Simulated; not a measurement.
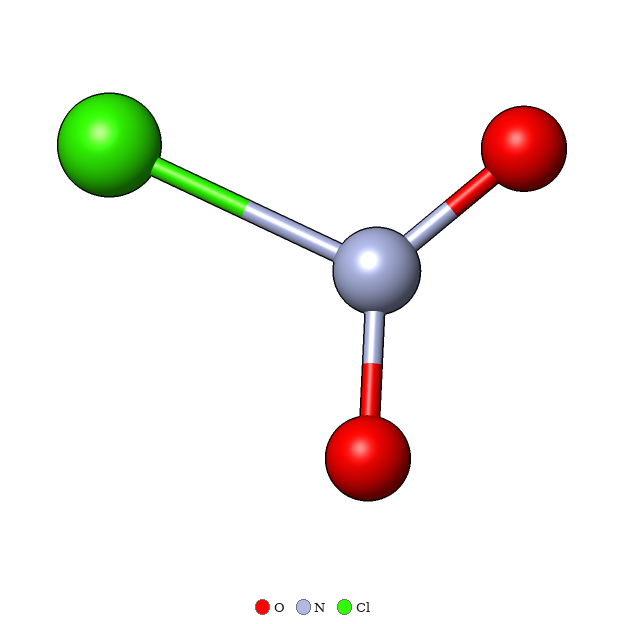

Rendered structure (ball-and-stick style). Every bond is drawn as one stick, whatever its order.

The geometry was computed by an optimisation with PBE0-D4/def2-TZVP.

Describe the molecule.

The molecule is NClO2. SMILES: `O=[N+]([O-])Cl`. The point group is C2v. All atoms lie on one plane. Coordination: 1 N trigonal planar.

The parts below concern this one geometry. Atoms keep their numbers from picture to picture.

Shape

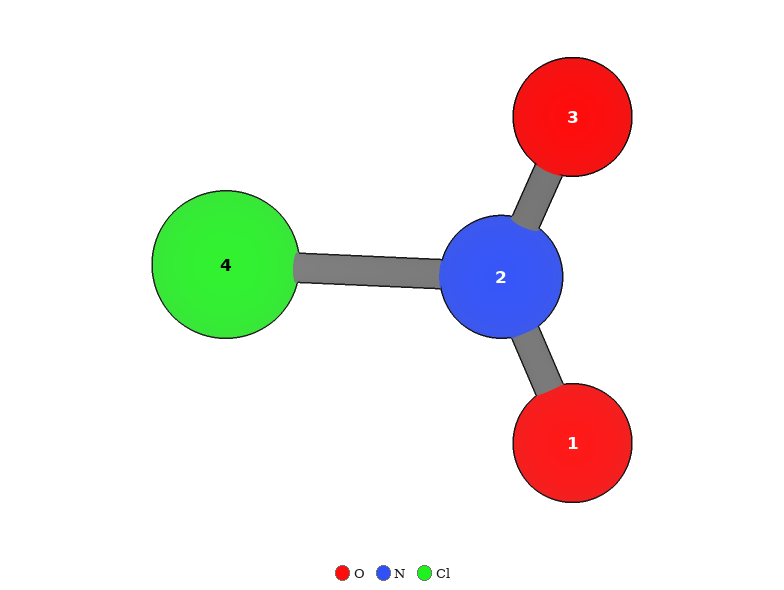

Which atoms are bonded, and how long are the bonds?

```json
{"bond": "O1–N2", "length (Å)": "1.180", "order": "delocalised"}
{"bond": "N2–O3", "length (Å)": "1.180", "order": "delocalised"}
{"bond": "N2–Cl4", "length (Å)": "1.847", "order": "single"}
```

Levels of theory compared

Program: an electronic-structure code.

At this fixed geometry, give dipole (D) at these levels: B3LYP-D4/def2-TZVPP; PBE-D4/def2-TZVPP; PBE0-D4/def2-TZVP; r2SCAN-D4/def2-TZVPP; ωB97M-V/def2-TZVPP.

| level | dipole (D) |
| --- | --- |
| B3LYP-D4/def2-TZVPP | 0.48 |
| PBE-D4/def2-TZVPP | 0.18 |
| PBE0-D4/def2-TZVP | 0.44 |
| r2SCAN-D4/def2-TZVPP | 0.20 |
| ωB97M-V/def2-TZVPP | 0.61 |

Thermal motion

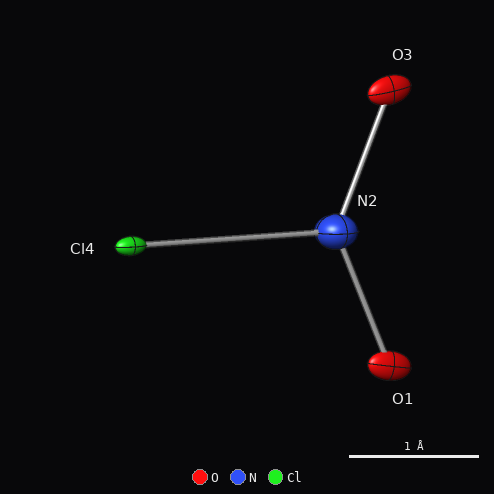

Displacement ellipsoids at the 50 % level, enlarged 3 times, from the internal vibrations of the free molecule (harmonic, no overall translation or rotation; no half-axis is drawn under 0.075 Å). Vibrations computed with RKS PBE0-D4/def2-TZVP. Temperature: 298 K.

> Which atom moves most?

N2, with U_eq = 0.0012 Å².

Give the displacement parameters, one line for each set of equivalent atoms.

| atom | U_eq (Å²) | rms amplitudes (Å) |
| --- | --- | --- |
| O1, O3 | 0.00086 | 0.013, 0.025, 0.042 |
| N2 | 0.0012 | 0.030, 0.038, 0.038 |
| Cl4 | 0.00038 | 0.003, 0.015, 0.030 |

Charges

The questions are on Mulliken charges. Method: RKS ωB97M-V/def2-TZVPP.

Give the Mulliken charges atom by atom.

```
atom  value (e)
  O1      −0.20
  N2       0.44
  O3      −0.20
 Cl4      −0.04
```

Mulliken values depend strongly on the basis set and can even reverse the polarity of a bond.

Wall time of the runs with 4 atoms in the input: PBE-D4/def2-TZVPP single point, 1.2 s; B3LYP-D4/def2-TZVPP single point, 1.7 s; r2SCAN-D4/def2-TZVPP single point, 2.2 s; wB97M-V/def2-TZVPP single point, 4.3 s; PBE0-D4/def2-TZVP relaxation, 14 s; PBE0-D4/def2-TZVP vibrational analysis, 19 s. They ran on 2 threads of AMD EPYC 7R13. Launch command: `dft run in.yaml --threads 2 --pin off --events-out ev --progress --plain --max-ram 32768MiB --backend cpu`. Each time covers all that its run computed. The hosts were shared, so the times are rough. The program was a development build.
